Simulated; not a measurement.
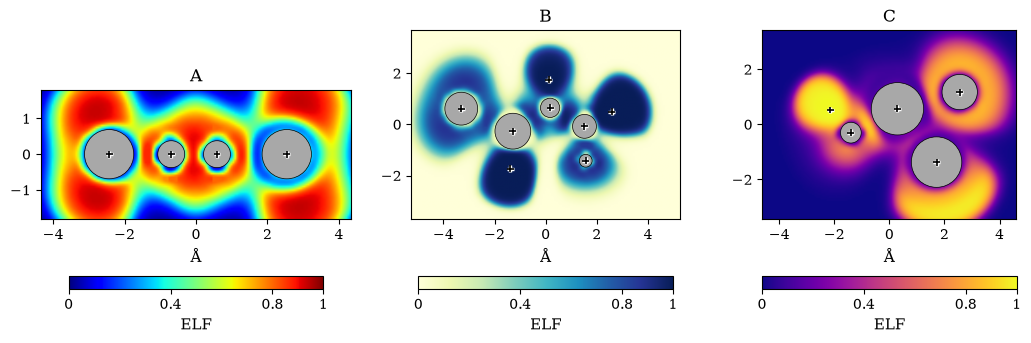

The ELF of 3 systems, each on a plane through atoms (crosses mark nuclei in the plane; grey discs cover the cores).

The calculation used isolated molecule in a Gaussian basis; Kohn-Sham density functional theory, functional PBE0.

System 1: CH₃BrCuGa, the plane of atoms Cu3, Br2 and Ga4. Geometry: r2SCAN-D4/def2-SVP.

```xyz
7

C     0.3687   -2.4438    0.9923
Br    0.8119    1.1988    3.0710
Cu    0.7208   -0.9062    2.0517
Ga   -0.8173    0.6236    1.0239
H     1.0499   -3.2231    1.3870
H    -0.6639   -2.8206    1.0841
H     0.5946   -2.3102   -0.0789
```

System 2: CH₃BBrFSi (SMILES FB/C=[SiH]/Br), the molecular plane. Geometry: r2SCAN-D4/def2-SVP.

```xyz
8

C     0.6583    0.2904    1.7988
B     0.7016   -0.1362    3.2641
Br    0.7064   -0.4619   -1.5914
F     0.8144   -1.4359    3.5908
Si    0.7542   -0.9007    0.5641
H     0.6388    0.6480    4.1861
H     0.5667    1.3474    1.5267
H     0.8799   -2.3587    0.7768
```

System 3: C₂SeTe (SMILES [Se]=C=C=[Te]), a plane that holds the molecular axis. Geometry: PBE-D3(BJ)/def2-SVP; core potentials replace the inner electrons of Te.

```csv
atom,x (Å),y (Å),z (Å)
C,0.0000,0.0000,-0.6940
C,0.0000,0.0000,0.5868
Se,0.0000,0.0000,-2.4319
Te,0.0000,0.0000,2.5391
```

> Match each panel to its system.

Panel A is system 3, C₂SeTe: the plane holds C, Se and Te. C–C (1.28 Å): the ELF peaks at about 0.90 between the atoms; a multiple bond. Panel B is system 2, CH₃BBrFSi: the plane holds C, B, Br, F, Si and H. B–F (1.34 Å): the ELF peaks at about 0.85 between the atoms; a polar covalent bond. Panel C is system 1, CH₃BrCuGa: the plane holds C, Br, Cu, Ga and H. C–Cu (1.90 Å): the ELF peaks at about 0.90 in the valence shell of C, 0.7 Å from its nucleus, and is about 0.40 at the midpoint.

Time and hardware: 3 timed runs behind this (inputs of 4 to 8 atoms) needed 11 to 19 s of wall time each, on 2 threads of Arm Neoverse V1. Launch command: `dft run input.yaml --threads 2 --pin off --max-ram 4350MiB --events-out events.jsonl --progress --plain --runs-dir runs`. The hosts were shared, so the times are rough. The program was a development build.
